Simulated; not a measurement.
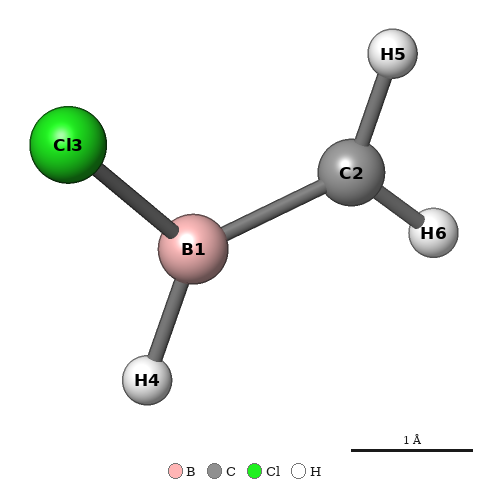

Atoms carry their numbers in the input. State: neutral, doublet. The computed structure is the end point of a PBE-D4/def2-SVP optimisation. No frequency run is at hand to confirm it as a minimum.

**How are the neighbours of atom 2 arranged?**

C2 has 3 neighbours (B1 at 1.53, H5 at 1.10, H6 at 1.10 Å); the arrangement is trigonal planar.

**What is the geometry at B1?**

B1 has 3 neighbours (C2 at 1.53, Cl3 at 1.77, H4 at 1.21 Å); the arrangement is trigonal planar.

Timing: a run of the calculation behind this (6 atoms in its input) needed 3.2 min of wall time on 2 threads of AMD EPYC 7R43. The host was shared, so the time is rough. The program was a development build.
